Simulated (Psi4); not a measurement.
## Molecular dynamics of C$_{2}$HNa (part 1 of 2)

C$_{2}$HNa, SMILES C#[C][Na], computed with SVWN-RPA/3-21G, RKS (Psi4 1.11).

The geometry comes from this level: PBE0-D4/def2-TZVP.

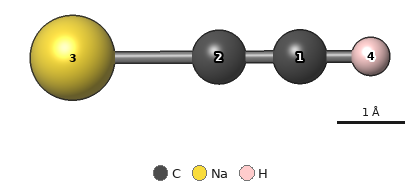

**Figure 1.** The input geometry (ball-and-stick view, seen at a tilt; atoms are numbered from 1 in the order of the input). Sticks mark near contacts. Bond lengths as drawn: C–C 1.22 Å, C–H 1.07 Å and C–Na 2.21 Å.

Input (run.py)
```python
import numpy as np
from ase.calculators.psi4 import Psi4
from ase.io import read
from ase import units
from ase.md.velocitydistribution import MaxwellBoltzmannDistribution, Stationary
from ase.md.verlet import VelocityVerlet

atoms = read('c2hna.xyz')
calc = Psi4(atoms=atoms, method='svwn', basis='3-21G', memory='1600MB', num_threads=1, charge=0, multiplicity=1, label='calc', reference='rks')
atoms.calc = calc

MaxwellBoltzmannDistribution(atoms, temperature_K=300.0, rng=np.random.default_rng(201))
Stationary(atoms)
dyn = VelocityVerlet(atoms, 0.25 * units.fs)
def show():
    ep, ek = atoms.get_potential_energy(), atoms.get_kinetic_energy()
    print(f'step {dyn.nsteps:3d}  Epot {ep:14.6f}  Ekin {ek:9.6f}  Etot {ep + ek:14.6f} eV  T {atoms.get_temperature():7.1f} K')
dyn.attach(show)
dyn.run(25)
```

File c2hna.xyz
```
4
C2HNa
C     -0.068600     0.869500    -0.131400
C      0.043900    -0.335200     0.040400
Na     0.247400    -2.516600     0.351600
H     -0.167300     1.921800    -0.281000
```

Run as:
```bash
python run.py
```

What the program printed
```
gradient() will perform analytic gradient computation.

   => Loading Basis Set <=

    Name: 3-21G
    Role: ORBITAL
    Keyword: BASIS

         ---------------------------------------------------------
                                   SCF
                              RKS Reference
                        1 Threads,   1525 MiB Core
         ---------------------------------------------------------

  ==> Geometry <==

    Molecular point group: c1
    Full point group: C1

    Geometry (in Angstrom), charge = 0, multiplicity = 1:

       Center              X                  Y                   Z               Mass
    ------------   -----------------  -----------------  -----------------  -----------------
         C           -0.130590328068     1.901144953971    -0.325935994714    12.000000000000
         C           -0.092515013156     0.696662098096    -0.079423058063    12.000000000000
         NA           0.124445897843    -1.486422034766     0.224991618263    22.989769282000
         H           -0.182291944483     2.975531381185    -0.305803836045     1.007825032230

  Running in c1 symmetry.

  Rotational constants: A =    238.40164  B =      0.15029  C =      0.15025 [cm^-1]
  Rotational constants: A = 7147101.28208  B =   4505.56716  C =   4504.24352 [MHz]
  Nuclear repulsion =   47.033826868412220

  Charge       = 0
  Multiplicity = 1
  Electrons    = 24
  Nalpha       = 12
  Nbeta        = 12

  ==> Algorithm <==

  SCF Algorithm Type is DF.
  DIIS enabled.
  MOM disabled.
  Fractional occupation disabled.
  Guess Type is SAD.
  Energy threshold   = 1.00e-08
  Density threshold  = 1.00e-08
  Integral threshold = 1.00e-12

  ==> Primary Basis <==

  Basis Set: 3-21G
    Blend: 3-21G
    Number of shells: 19
    Number of basis functions: 33
    Number of Cartesian functions: 33
    Spherical Harmonics?: false
    Max angular momentum: 1

  ==> DFT Potential <==

   => LibXC <=

    Version 7.1.2

   => Composite Functional: SVWN <=

    Slater exchange
    Vosko, Wilk & Nusair (VWN5_RPA)

    Deriv               =              1
    GGA                 =          FALSE
    Meta                =          FALSE

    Exchange Hybrid     =          FALSE
    MP2 Hybrid          =          FALSE

   => Exchange Functionals <=

    1.0000         XC_LDA_X

   => Correlation Functionals <=

    1.0000   XC_LDA_C_VWN_RPA

   => LibXC Density Thresholds  <==

    XC_LDA_C_VWN_RPA:  1.00E-15
    XC_LDA_X:  1.00E-15

   => Molecular Quadrature <=

    Radial Scheme          =       TREUTLER
    Pruning Scheme         =           NONE
    Nuclear Scheme         =       TREUTLER

    Blocking Scheme        =         OCTREE
    BS radius alpha        =              1
    Pruning alpha          =              1
    Radial Points          =             75
    Spherical Points       =            302
    Total Points           =          87311
    Total Blocks           =            733
    Max Points             =            256
    Max Functions          =             32
    Weights Tolerance      =       1.00E-15

   => Loading Basis Set <=

    Name: (3-21G AUX)
    Role: JKFIT
    Keyword: DF_BASIS_SCF

  ==> Integral Setup <==

  DFHelper Memory: AOs need 0.004 GiB; user supplied 1.101 GiB.
  SCF_SUBTYPE=INCORE selected. In-core MEM_DF algorithm will be used.
  Using in-core AOs.

  ==> MemDFJK: Density-Fitted J/K Matrices <==

    J tasked:                   Yes
    K tasked:                    No
    wK tasked:                   No
    Memory [MiB]:              1126
    Algorithm:                 Core
    Schwarz Cutoff:           1E-12
    Mask sparsity (%):       2.7548
    Fitting Condition:        1E-10

   => Auxiliary Basis Set <=

  Basis Set: (3-21G AUX)
    Blend: DEF2-UNIVERSAL-JKFIT
    Number of shells: 90
    Number of basis functions: 335
    Number of Cartesian functions: 335
    Spherical Harmonics?: false
    Max angular momentum: 4

  Cached 100.0% of DFT collocation blocks in 0.017 [GiB].

  Minimum eigenvalue in the overlap matrix is 6.0621888169E-03.
  Reciprocal condition number of the overlap matrix is 1.6232773882E-03.
    Using symmetric orthogonalization.

  ==> Pre-Iterations <==

  SCF Guess: Superposition of Atomic Densities via on-the-fly atomic UHF (no occupation information).

   -------------------------
    Irrep   Nso     Nmo
   -------------------------
     A         33      33
   -------------------------
    Total      33      33
   -------------------------

  ==> Iterations <==

                           Total Energy        Delta E     RMS |[F,P]|

   @DF-RKS iter SAD:  -235.95412467291908   -2.35954e+02   0.00000e+00
   @DF-RKS iter   1:  -236.21078151137661   -2.56657e-01   2.07585e-02 DIIS/ADIIS
   @DF-RKS iter   2:  -234.07695271471380    2.13383e+00   4.38989e-02 DIIS/ADIIS
   @DF-RKS iter   3:  -236.46420380294970   -2.38725e+00   7.19782e-03 DIIS/ADIIS
   @DF-RKS iter   4:  -236.39971324487823    6.44906e-02   1.26714e-02 DIIS/ADIIS
   @DF-RKS iter   5:  -236.49704508850385   -9.73318e-02   3.76348e-04 DIIS/ADIIS
   @DF-RKS iter   6:  -236.49719207150179   -1.46983e-04   8.01971e-05 DIIS
   @DF-RKS iter   7:  -236.49719950973673   -7.43823e-06   1.68961e-05 DIIS
   @DF-RKS iter   8:  -236.49719970528491   -1.95548e-07   1.52763e-06 DIIS
   @DF-RKS iter   9:  -236.49719970695000   -1.66509e-09   1.25818e-07 DIIS
   @DF-RKS iter  10:  -236.49719970696492   -1.49214e-11   2.71442e-08 DIIS
   @DF-RKS iter  11:  -236.49719970696572   -7.95808e-13   3.83328e-09 DIIS
  Energy and wave function converged.

  ==> Post-Iterations <==

   Electrons on quadrature grid:
      Ntotal   =   23.9999963660 ; deviation = -3.634e-06

    Orbital Energies [Eh]
    ---------------------

    Doubly Occupied:

       1A    -37.489434     2A     -9.654479     3A     -9.649995
       4A     -2.059050     5A     -1.051124     6A     -1.051116
       7A     -1.049634     8A     -0.597026     9A     -0.421664
      10A     -0.215483    11A     -0.187895    12A     -0.187558

    Virtual:

      13A     -0.081953    14A     -0.020228    15A     -0.019889
      16A      0.025298    17A      0.051320    18A      0.054654
      19A      0.056549    20A      0.106130    21A      0.113041
      22A      0.130194    23A      0.179304    24A      0.495151
      25A      0.726187    26A      0.729246    27A      0.777295
      28A      0.830239    29A      0.834201    30A      1.020384
      31A      1.140335    32A      1.277703    33A      1.745364

    Final Occupation by Irrep:
              A
    DOCC [    12 ]
    NA   [    12 ]
    NB   [    12 ]

  @DF-RKS Final Energy:  -236.49719970696572

   => Energetics <=

    Nuclear Repulsion Energy =             47.0338268684122198
    One-Electron Energy =                -423.0627287587386718
    Two-Electron Energy =                 163.9340802577926297
    DFT Exchange-Correlation Energy =     -24.4023780744318977
    Empirical Dispersion Energy =           0.0000000000000000
    VV10 Nonlocal Energy =                  0.0000000000000000
    Total Energy =                       -236.4971997069657164

Computation Completed

Properties will be evaluated at   0.000000,   0.000000,   0.000000 [a0]

Properties computed using the SCF density matrix

 Multipole Moments:

 ------------------------------------------------------------------------------------
     Multipole            Electronic (a.u.)      Nuclear  (a.u.)        Total (a.u.)
 ------------------------------------------------------------------------------------

 L = 1.  Multiply by 2.5417464519 to convert [e a0] to [Debye]
 Dipole X            :          0.5743132           -0.2872745            0.2870387
 Dipole Y            :         -6.8366521            4.1795664           -2.6570856
 Dipole Z            :          0.9797690           -0.4970931            0.4826758
 Magnitude           :                                                    2.7157819

 ------------------------------------------------------------------------------------

	total time  =          1 seconds =       0.02 minutes

         ------------------------------------------------------------
                                   SCF GRAD
         ------------------------------------------------------------

  ==> Geometry <==

    Molecular point group: c1
    Full point group: C1

    Geometry (in Angstrom), charge = 0, multiplicity = 1:

       Center              X                  Y                   Z               Mass
    ------------   -----------------  -----------------  -----------------  -----------------
         C           -0.130590328068     1.901144953971    -0.325935994714    12.000000000000
         C           -0.092515013156     0.696662098096    -0.079423058063    12.000000000000
         NA           0.124445897843    -1.486422034766     0.224991618263    22.989769282000
         H           -0.182291944483     2.975531381185    -0.305803836045     1.007825032230

  Nuclear repulsion =   47.033826868412220

  ==> Basis Set <==

  Basis Set: 3-21G
    Blend: 3-21G
    Number of shells: 19
    Number of basis functions: 33
    Number of Cartesian functions: 33
    Spherical Harmonics?: false
    Max angular momentum: 1

  ==> DFJKGrad: Density-Fitted SCF Gradients <==

    Gradient:                    1
    J tasked:                  Yes
    K tasked:                   No
    wK tasked:                  No
    Integrals threads:           1
    Memory [MiB]:             1144
    Schwarz Cutoff:          1E-12
    Fitting Condition:       1E-10

   => Auxiliary Basis Set <=

  Basis Set: (3-21G AUX)
    Blend: DEF2-UNIVERSAL-JKFIT
    Number of shells: 90
    Number of basis functions: 335
    Number of Cartesian functions: 335
    Spherical Harmonics?: false
    Max angular momentum: 4

  ==> DFT Potential <==

   => LibXC <=

    Version 7.1.2

   => Composite Functional: SVWN <=

    Slater exchange
    Vosko, Wilk & Nusair (VWN5_RPA)

    Deriv               =              1
    GGA                 =          FALSE
    Meta                =          FALSE

    Exchange Hybrid     =          FALSE
    MP2 Hybrid          =          FALSE

   => Exchange Functionals <=

    1.0000         XC_LDA_X

   => Correlation Functionals <=

    1.0000   XC_LDA_C_VWN_RPA

   => LibXC Density Thresholds  <==

    XC_LDA_C_VWN_RPA:  1.00E-15
    XC_LDA_X:  1.00E-15

   => Molecular Quadrature <=

    Radial Scheme          =       TREUTLER
    Pruning Scheme         =           NONE
    Nuclear Scheme         =       TREUTLER

    Blocking Scheme        =         OCTREE
    BS radius alpha        =              1
    Pruning alpha          =              1
    Radial Points          =             75
    Spherical Points       =            302
    Total Points           =          87311
    Total Blocks           =            733
    Max Points             =            256
    Max Functions          =             32
    Weights Tolerance      =       1.00E-15

  -Total Gradient:
     Atom            X                  Y                   Z
    ------   -----------------  -----------------  -----------------
       1        0.001605448379    -0.003900978750    -0.011086784475
       2       -0.002899813067     0.015436172947     0.003708297512
       3        0.001609571668    -0.011161752486     0.001297167407
       4       -0.000293085881    -0.000408437790     0.006076042864

	total time  =          0 seconds =       0.00 minutes
```

Standard output
```
step   0  Epot   -6435.454471  Ekin  0.194449  Etot   -6435.260022 eV  T   376.1 K
step   1  Epot   -6435.450872  Ekin  0.190859  Etot   -6435.260013 eV  T   369.1 K
step   2  Epot   -6435.446709  Ekin  0.186706  Etot   -6435.260003 eV  T   361.1 K
step   3  Epot   -6435.442112  Ekin  0.182120  Etot   -6435.259992 eV  T   352.2 K
step   4  Epot   -6435.437229  Ekin  0.177248  Etot   -6435.259981 eV  T   342.8 K
step   5  Epot   -6435.432219  Ekin  0.172250  Etot   -6435.259969 eV  T   333.1 K
step   6  Epot   -6435.427248  Ekin  0.167291  Etot   -6435.259958 eV  T   323.6 K
step   7  Epot   -6435.422481  Ekin  0.162534  Etot   -6435.259947 eV  T   314.4 K
step   8  Epot   -6435.418075  Ekin  0.158138  Etot   -6435.259937 eV  T   305.9 K
step   9  Epot   -6435.414172  Ekin  0.154243  Etot   -6435.259929 eV  T   298.3 K
step  10  Epot   -6435.410889  Ekin  0.150967  Etot   -6435.259923 eV  T   292.0 K
step  11  Epot   -6435.408317  Ekin  0.148398  Etot   -6435.259919 eV  T   287.0 K
step  12  Epot   -6435.406508  Ekin  0.146591  Etot   -6435.259918 eV  T   283.5 K
step  13  Epot   -6435.405478  Ekin  0.145559  Etot   -6435.259919 eV  T   281.5 K
step  14  Epot   -6435.405200  Ekin  0.145276  Etot   -6435.259923 eV  T   281.0 K
step  15  Epot   -6435.405610  Ekin  0.145680  Etot   -6435.259930 eV  T   281.8 K
step  16  Epot   -6435.406606  Ekin  0.146667  Etot   -6435.259939 eV  T   283.7 K
step  17  Epot   -6435.408058  Ekin  0.148109  Etot   -6435.259949 eV  T   286.5 K
step  18  Epot   -6435.409810  Ekin  0.149850  Etot   -6435.259961 eV  T   289.8 K
step  19  Epot   -6435.411694  Ekin  0.151721  Etot   -6435.259973 eV  T   293.4 K
step  20  Epot   -6435.413532  Ekin  0.153546  Etot   -6435.259985 eV  T   297.0 K
step  21  Epot   -6435.415152  Ekin  0.155155  Etot   -6435.259997 eV  T   300.1 K
step  22  Epot   -6435.416396  Ekin  0.156388  Etot   -6435.260008 eV  T   302.5 K
```

Timing: the Psi4 run behind this (4 atoms in its input) needed 23 s of wall time on one thread of Intel Xeon 6975P-C (Granite Rapids). The host was shared with other jobs, which can slow a run.
